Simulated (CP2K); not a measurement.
**UBLYP-D3(BJ)/DZVP-MOLOPT-SR-GTH (core potential) run of CH5Si (SMILES C[SiH2])**

What is the vertical doublet–quartet gap of CH5Si at UBLYP-D3(BJ)/DZVP-MOLOPT-SR-GTH (core potential)? 

Program for the calculation: CP2K 2026.2.

2 further runs of the same task are left out: 2 set aside as unsound or not needed. Runs told in other sessions of the task aren't counted.

## (1) The structure to begin with

CH5Si: 7 atoms, total charge 0, spin state doublet. SMILES: `C[SiH2]`. The shape is that of a PBE0-D4/def2-TZVP optimisation.

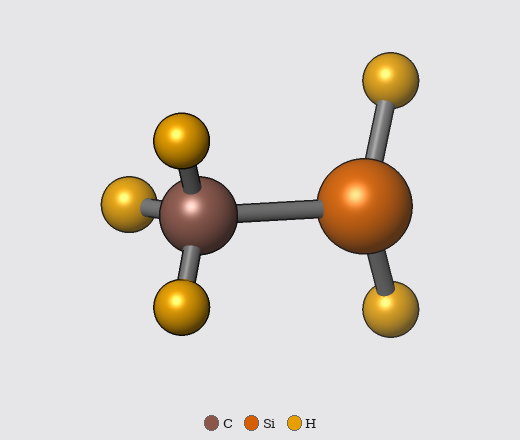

Viewed from a chosen angle; carbon brown, silicon orange, hydrogen amber.

## (2) A single-point energy at UBLYP-D3(BJ)/DZVP-MOLOPT-SR-GTH (core potential)

molecule.inp reads:

```
&global
  project molecule
  run_type ENERGY
  print_level MEDIUM
&end global

&force_eval
  method QUICKSTEP
  &dft
    basis_set_file_name BASIS_MOLOPT
    potential_file_name GTH_POTENTIALS
    multiplicity 2
    uks T
    &qs
      method GPW
      eps_default 1.0E-10
    &end qs
    ! real-space grids
    &mgrid
      cutoff 400
      rel_cutoff 50
      ngrids 4
    &end mgrid
    ! isolated system
    &poisson
      periodic NONE
      poisson_solver MULTIPOLE
    &end poisson
    ! self-consistent field
    &scf
      scf_guess ATOMIC
      eps_scf 1.0E-06
      max_scf 40
      &ot
        minimizer DIIS
        preconditioner FULL_SINGLE_INVERSE
      &end ot
      &outer_scf
        eps_scf 1.0E-06
        max_scf 5
      &end outer_scf
    &end scf
    &xc
      &xc_functional BLYP
      &end xc_functional
      &vdw_potential
        potential_type PAIR_POTENTIAL
        &pair_potential
          type DFTD3(BJ)
          parameter_file_name dftd3.dat
          reference_functional BLYP
          r_cutoff 15
        &end pair_potential
      &end vdw_potential
    &end xc
    ! extra output
    &print
      &moments
        periodic F
        reference COM
        max_moment 1
      &end moments
      &mo_cubes
        nlumo 1
        nhomo -1
        write_cube F
      &end mo_cubes
      &hirshfeld OFF
      &end hirshfeld
    &end print
  &end dft
  ! structure
  &subsys
    &cell
      abc 9.5 10.2 8.6
      periodic NONE
    &end cell
    &coord
      C      4.425650     4.065250     4.583750
      Si     4.724450     5.903250     4.802550
      H      4.343450     3.813550     3.521950
      H      5.247450     3.485150     5.008050
      H      3.501150     3.760750     5.078050
      H      3.596750     6.714850     4.262850
      H      5.998850     6.336450     4.162550
    &end coord
    &kind C
      basis_set DZVP-MOLOPT-SR-GTH-q4
      potential GTH-BLYP-q4
    &end kind
    &kind Si
      basis_set DZVP-MOLOPT-SR-GTH-q4
      potential GTH-BLYP-q4
    &end kind
    &kind H
      basis_set DZVP-MOLOPT-SR-GTH-q1
      potential GTH-BLYP-q1
    &end kind
  &end subsys
&end force_eval
```

Run with:

```bash
OMP_NUM_THREADS=1 cp2k.psmp molecule.inp > molecule.out
```

The program printed:

```text
CP2K| version string:                                       CP2K version 2026.2
[...]
 GLOBAL| Method name                                                        CP2K
[...]
 GLOBAL| Run type                                                         ENERGY
[...]
 DFT| Spin unrestricted (spin-polarized) Kohn-Sham calculation               UKS
 DFT| Multiplicity                                                             2
[...]
 DFT| Charge                                                                   0
[...]
 FUNCTIONAL| BECKE88:
 FUNCTIONAL| LYP:
[...]
 QS| Method:                                                                 GPW
[...]
 QS| Density cutoff [a.u.]:                                                200.0
[...]
 QS| Relative density cutoff [a.u.]:                                        25.0
[...]
                             - Atoms:                                          7
[...]
                             - Spherical basis functions:                     51
[...]
 Number of electrons:                                                          7
[...]
     1 OT DIIS     0.80E-01    3.2     0.08186643       -11.6185781589 -1.16E+01
[...]
    23 OT DIIS     0.80E-01    2.7     0.00000071       -12.4765163936 -6.18E-10
  *** SCF run converged in    23 steps ***
[...]
  Overlap energy of the core charge distribution:               0.00000087124275
  Self energy of the core charge distribution:                -30.66135128022533
  Core Hamiltonian energy:                                      8.90434328957613
  Hartree energy:                                              13.94659400102622
  Exchange-correlation energy:                                 -4.65775830215044
  Dispersion energy:                                           -0.00834497309705
  Total energy:                                               -12.47651639362771
[...]
                     Mulliken Population Analysis
 #  Atom  Element  Kind  Atomic population (alpha,beta) Net charge  Spin moment
       1     C        1         2.189774     2.166256    -0.356030     0.023519
       2     Si       2         2.413050     1.505652     0.081298     0.907397
       3     H        3         0.473796     0.450632     0.075572     0.023164
       4     H        3         0.463936     0.464673     0.071392    -0.000737
       5     H        3         0.463939     0.464704     0.071358    -0.000765
       6     H        3         0.497764     0.474053     0.028183     0.023712
       7     H        3         0.497741     0.474031     0.028228     0.023710
 # Total charge and spin        7.000000     6.000000     0.000000     1.000000
[...]
  Dipole moment [Debye]
    X= -0.1090438E+00 Y= -0.7069196E+00 Z=  0.2174011E-01  Total=      0.7156105
[...]
 HOMO - LUMO gap [eV] :    5.057391
 ENERGY| Total FORCE_EVAL ( QS ) energy [hartree]            -12.476516393627714
[...]
```

It took 70 s on 1 thread of Intel Xeon Platinum 8259CL at 2.50GHz (Skylake/Cascade Lake), shared host; peak memory 1 GiB.

## (3) The quartet at the same level

gas.inp reads:

```
&GLOBAL
 PROJECT_NAME gas
 RUN_TYPE ENERGY
 PRINT_LEVEL MEDIUM
&END GLOBAL

&FORCE_EVAL
 METHOD Quickstep
 &DFT
  BASIS_SET_FILE_NAME BASIS_MOLOPT
  POTENTIAL_FILE_NAME GTH_POTENTIALS
  MULTIPLICITY 4
  LSD T
  &QS
   METHOD GPW
   EPS_DEFAULT 1.0E-10
  &END QS
  &MGRID
   CUTOFF 400
   REL_CUTOFF 50
   NGRIDS 4
  &END MGRID
  &POISSON
   PERIODIC NONE
   POISSON_SOLVER MULTIPOLE
  &END POISSON
  &SCF
   SCF_GUESS ATOMIC
   EPS_SCF 1.0E-06
   MAX_SCF 40
   &OT
    MINIMIZER CG
    PRECONDITIONER FULL_SINGLE_INVERSE
   &END OT
   &OUTER_SCF
    EPS_SCF 1.0E-06
    MAX_SCF 8
   &END OUTER_SCF
  &END SCF
  &XC
   &XC_FUNCTIONAL BLYP
   &END XC_FUNCTIONAL
   &VDW_POTENTIAL
    POTENTIAL_TYPE PAIR_POTENTIAL
    &PAIR_POTENTIAL
     TYPE DFTD3(BJ)
     PARAMETER_FILE_NAME dftd3.dat
     REFERENCE_FUNCTIONAL BLYP
     R_CUTOFF 15
    &END PAIR_POTENTIAL
   &END VDW_POTENTIAL
  &END XC
  &PRINT
   &MOMENTS
    PERIODIC F
    REFERENCE COM
    MAX_MOMENT 1
   &END MOMENTS
   &MO_CUBES
    NLUMO 5
    NHOMO -1
    WRITE_CUBE F
   &END MO_CUBES
   &HIRSHFELD OFF
   &END HIRSHFELD
  &END PRINT
 &END DFT
 &SUBSYS
  &CELL
   ABC 9.5 10.2 8.6
   PERIODIC NONE
  &END CELL
  &COORD
   SCALED T
   C    0.46585789   0.39855392   0.53299419
   Si   0.49731053   0.57875000   0.55843605
   H    0.45720526   0.37387745   0.40952907
   H    0.55236316   0.34168137   0.58233140
   H    0.36854211   0.36870098   0.59047093
   H    0.37860526   0.65831863   0.49568023
   H    0.63145789   0.62122059   0.48401744
  &END COORD
  &KIND C
   BASIS_SET DZVP-MOLOPT-SR-GTH-q4
   POTENTIAL GTH-BLYP-q4
  &END KIND
  &KIND Si
   BASIS_SET DZVP-MOLOPT-SR-GTH-q4
   POTENTIAL GTH-BLYP-q4
  &END KIND
  &KIND H
   BASIS_SET DZVP-MOLOPT-SR-GTH-q1
   POTENTIAL GTH-BLYP-q1
  &END KIND
 &END SUBSYS
&END FORCE_EVAL
```

Run with:

```bash
OMP_NUM_THREADS=1 cp2k.psmp -i gas.inp -o gas.out
```

The program printed (excerpt; [...] marks lines left out):

```text
CP2K| version string:                                       CP2K version 2026.2
[...]
 GLOBAL| Method name                                                        CP2K
[...]
 GLOBAL| Run type                                                         ENERGY
[...]
 DFT| Spin unrestricted (spin-polarized) Kohn-Sham calculation               UKS
 DFT| Multiplicity                                                             4
[...]
 DFT| Charge                                                                   0
[...]
 FUNCTIONAL| BECKE88:
 FUNCTIONAL| LYP:
[...]
 QS| Method:                                                                 GPW
[...]
 QS| Density cutoff [a.u.]:                                                200.0
[...]
 QS| Relative density cutoff [a.u.]:                                        25.0
[...]
                             - Atoms:                                          7
[...]
                             - Spherical basis functions:                     51
[...]
 Number of electrons:                                                          8
[...]
     1 OT CG       0.80E-01    2.6     0.07014599       -11.5137186939 -1.15E+01
[...]
    11 OT CG       0.20E+00    4.1     0.00000074       -12.1767475598 -1.16E-10
  *** SCF run converged in    11 steps ***
[...]
  Overlap energy of the core charge distribution:               0.00000087124285
  Self energy of the core charge distribution:                -30.66135128022533
  Core Hamiltonian energy:                                      9.05607744510670
  Hartree energy:                                              14.04535430583559
  Exchange-correlation energy:                                 -4.60848392864593
  Dispersion energy:                                           -0.00834497306936
  Total energy:                                               -12.17674755975547
[...]
                     Mulliken Population Analysis
 #  Atom  Element  Kind  Atomic population (alpha,beta) Net charge  Spin moment
       1     C        1         2.426156     1.758481    -0.184637     0.667675
       2     Si       2         3.080484     1.131186    -0.211669     1.949298
       3     H        3         0.459740     0.441427     0.098833     0.018312
[...]
  Dipole moment [Debye]
    X= -0.5581604E+00 Y= -0.3454932E+01 Z= -0.4618592E+00  Total=      3.5300729
[...]
 HOMO - LUMO gap [eV] :    0.109770
 ENERGY| Total FORCE_EVAL ( QS ) energy [hartree]            -12.176747559755469
[...]
```

Run time: 4.3 min. Hardware: 1 thread of Intel Xeon Platinum 8259CL at 2.50GHz (Skylake/Cascade Lake), shared host; peak memory 1 GiB.

## (4) Outcome

At UBLYP-D3(BJ)/DZVP-MOLOPT-SR-GTH (core potential):

| quantity | value |
| --- | --- |
| doublet: total energy | -12.47652 Eh |
| doublet: dipole moment | 0.72 D |
| doublet: HOMO energy (highest over α and β) | -4.46 eV |
| doublet: LUMO energy (lowest over α and β) | -2.58 eV |
| doublet: dispersion energy | -21.91 kJ/mol |
| doublet: ⟨S²⟩ | 0.752 |
| quartet: total energy | -12.17675 Eh |
| quartet: dipole moment | 3.53 D |
| quartet: HOMO energy (highest over α and β) | -0.01 eV |
| quartet: dispersion energy | -21.91 kJ/mol |
| quartet: ⟨S²⟩ | 3.754 |
| vertical energy of the quartet above the doublet | 8.157 eV |

In words: At this shape the quartet lies 8.16 eV (787 kJ/mol) above the doublet.
